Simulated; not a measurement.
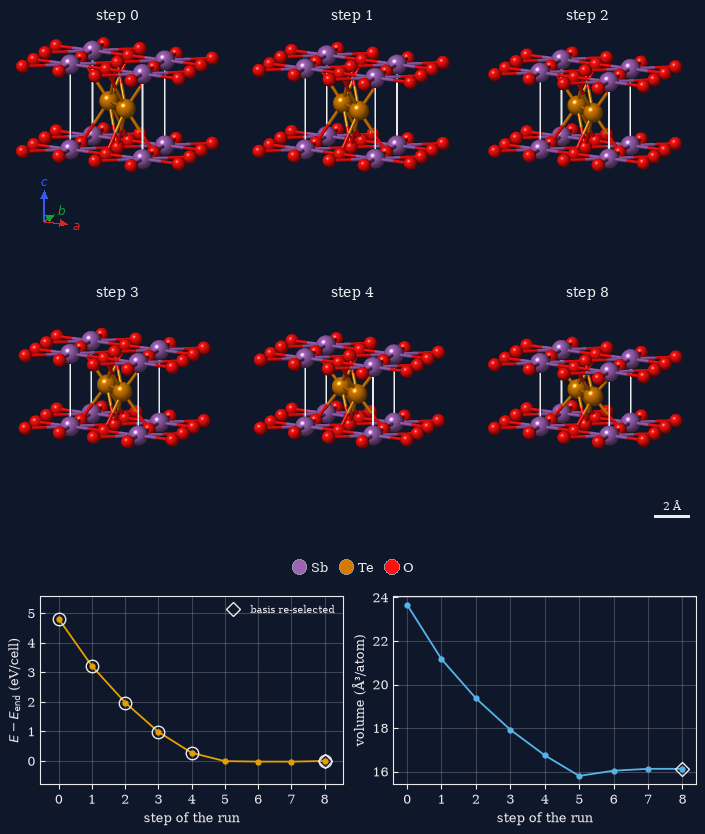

Frames of a relaxation of solid SbTe2O3 (a generated structure, set up in P6/mmm) (coarse preliminary run), marked on the history of the run. Style: ball-and-stick. Shown: the cell of the calculation, slightly off an axis.

All numbers below come from DFT PBE, scalar-relativistic, plane waves, PAW. Settings: plane-wave cutoff 420 eV; k-point mesh 6 × 6 × 4; occupations gaussian; smearing width 0.1 eV; no spin polarisation; cell and atoms relaxed; force threshold 0.04 eV/Å; at most 70 steps.

What happens along the run?

Answer. The energy falls by 4.810 eV per cell of the calculation in 7 accepted moves (8 points after the start). All forces vanish by symmetry, so only the cell relaxes. The pressure goes from −15.91 to −0.27 GPa. At 1 point the geometry stayed and the basis and grid were re-selected for the new cell (energy shift of 21.1 meV per cell of the calculation at most each time). No atom moves by more than 0.005 Å relative to the cell. The drawn cell changes as follows: a = b 5.740 → 5.485 Å (−4.4 %), c 4.977 → 3.715 Å (−25.4 %); the volume changes by −31.9 %. Some distances before and after: O–Te 2.990 → 2.441 Å, Te–Te 3.314 → 3.167 Å, O–Sb 2.870 → 2.742 Å. The space group stays P6/mmm (No. 191). Cost: 2 min on 1 thread of Intel(R) Xeon(R) Processor @ 2.50GHz (Skylake/Cascade Lake), on a shared host, peak memory 0.48 GiB. From step 0 to 1: volume −10.6 %, energy −1.597 eV per cell of the calculation. From step 1 to 2: volume −8.5 %, energy −1.234 eV per cell of the calculation. From step 2 to 3: volume −7.4 %, energy −0.994 eV per cell of the calculation. From step 3 to 4: volume −6.6 %, energy −0.707 eV per cell of the calculation. From step 4 to 8: volume −3.7 %, energy −0.278 eV per cell of the calculation.
